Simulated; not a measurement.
**C3H9GeNO (SMILES [CH3][GeH2][N](C)C=O): density, localisation and related maps**

Input

```
crystal:
  periodic: [false, false, false]
  atoms:
    - { symbol: C, position_ang: [-0.308, -2.2404, 0.5691] }
    - { symbol: Ge, position_ang: [0.9089, -0.7408, 0.345] }
    - { symbol: "N", position_ang: [-0.0398, 0.8238, -0.1352] }
    - { symbol: C, position_ang: [0.3504, 1.4974, -1.3943] }
    - { symbol: C, position_ang: [-0.9826, 1.3389, 0.7667] }
    - { symbol: O, position_ang: [-1.6265, 2.4093, 0.5033] }
    - { symbol: H, position_ang: [-0.8749, -2.3483, -0.3923] }
    - { symbol: H, position_ang: [-1.0406, -1.9254, 1.3533] }
    - { symbol: H, position_ang: [0.1922, -3.1061, 0.8703] }
    - { symbol: H, position_ang: [1.6662, -0.5099, 1.7056] }
    - { symbol: H, position_ang: [1.9229, -1.1076, -0.7397] }
    - { symbol: H, position_ang: [0.6543, 2.5282, -1.184] }
    - { symbol: H, position_ang: [-0.6949, 1.5511, -2.0235] }
    - { symbol: H, position_ang: [1.0325, 0.9522, -1.9412] }
    - { symbol: H, position_ang: [-1.1818, 0.827, 1.7261] }
basis:
  gaussian: { orbitals: def2-mTZVP }
hamiltonian:
  xc: hf
relax:
  f_tol: 0.015
  max_steps: 40
output:
  orbitals: {}
```

Run with:

```sh
dft run input.yaml --threads 2 --pin off --max-ram 3072MiB --backend cpu --events-out ev --progress --plain --runs-dir out
```

The fields are those of the relaxed geometry.

Level of theory: RHF/def2-mTZVP.

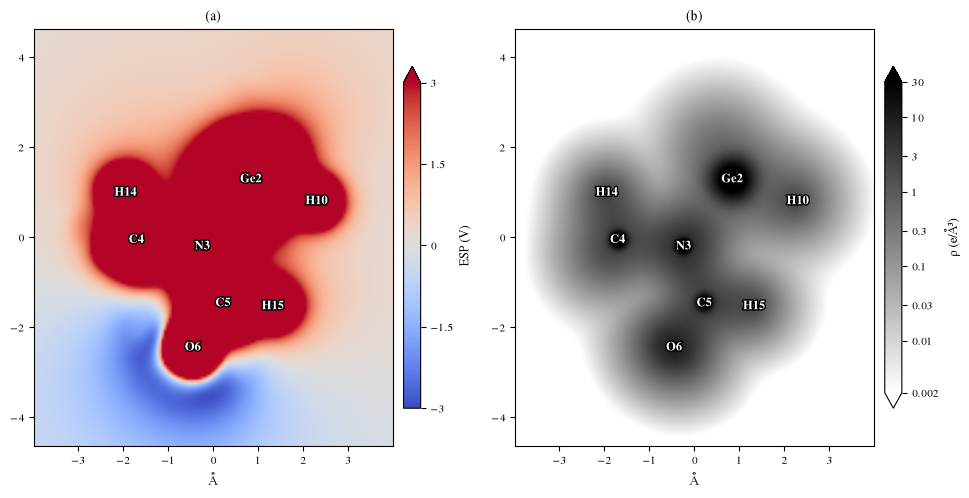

Figure 1. (a) electrostatic potential; (b) total electron density on the plane of atoms N3, C4 and H14.

What does the map show?

- The section cuts through Ge, N, C, O and H sites.
- C–O (1.20 Å): ρ at the midpoint is about 3.5 e/Å³.
- C–N (1.35 Å): ρ at the midpoint is about 2.5 e/Å³.
- Ge–N (1.86 Å): ρ at the midpoint is about 0.91 e/Å³.
- C–H (1.08 Å): the density is about 2 e/Å³ at the midpoint.
- C–N (1.46 Å): the density is about 1.9 e/Å³ at the midpoint.
- In this plane, outside the dense part of the molecule, the potential is most negative (−2.9 V) near O6.

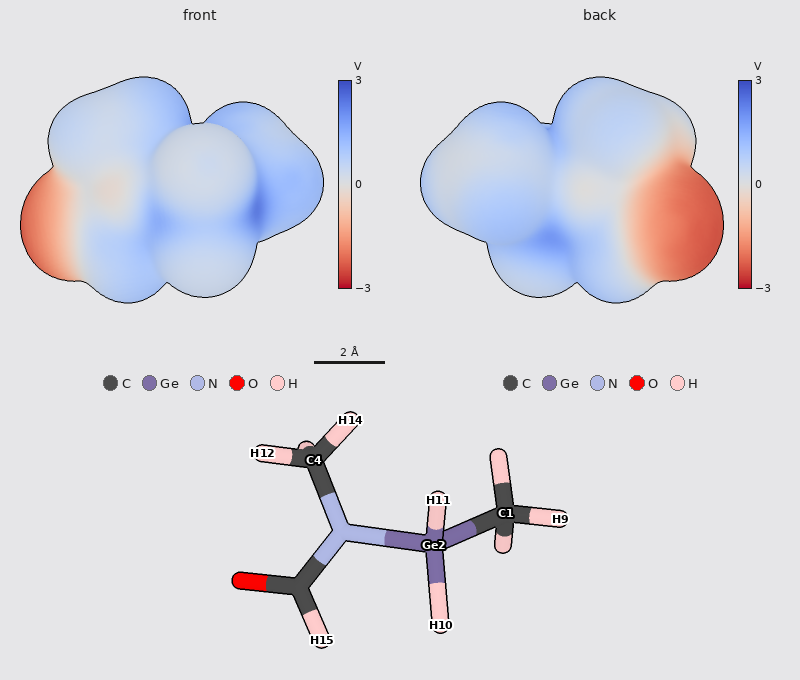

Figure 2. The electrostatic potential painted on the density surface at 0.002 e/bohr³, seen from the front and from behind; red is negative and blue positive. The bare structure is drawn below in the same view.

Where is the surface potential most negative and most positive?

The most negative region (about −2.3 V, or −53 kcal/mol for a unit charge) lies over O6, the most positive (about +2.0 V, or +46 kcal/mol for a unit charge) over Ge2. O6 is a likely acceptor of a hydrogen bond.

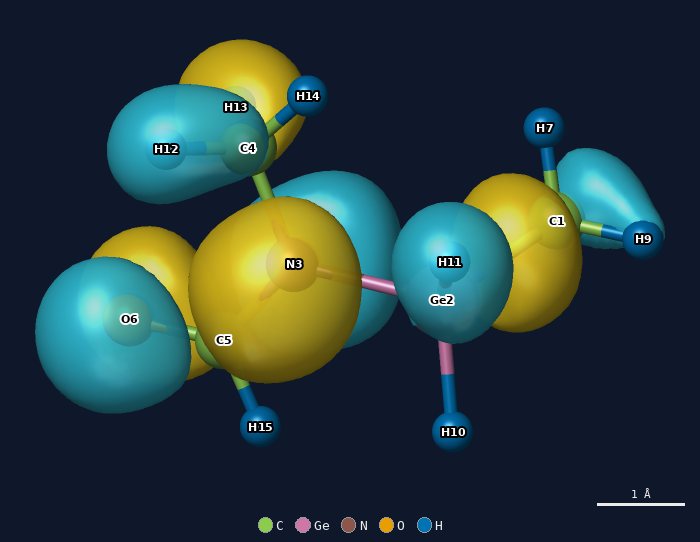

Figure 3. The HOMO at ±0.08 Å⁻³ᐟ² (yellow and cyan are the two phases), seen across its widest extent.

Describe this orbital and give its energy.

By Hirshfeld shares it lies mainly on N3 (about 40 %), O6 (about 20 %), C5 (about 10 %), Ge2 (about 5 %) and C4 (about 5 %). Its energy is −10.37 eV.

Time and hardware: the run behind this (15 atoms in its input) took 94 s of wall time on 2 threads of Arm Neoverse V2, with a peak memory of 0.49 GiB. The host was shared, and the program was a development build.
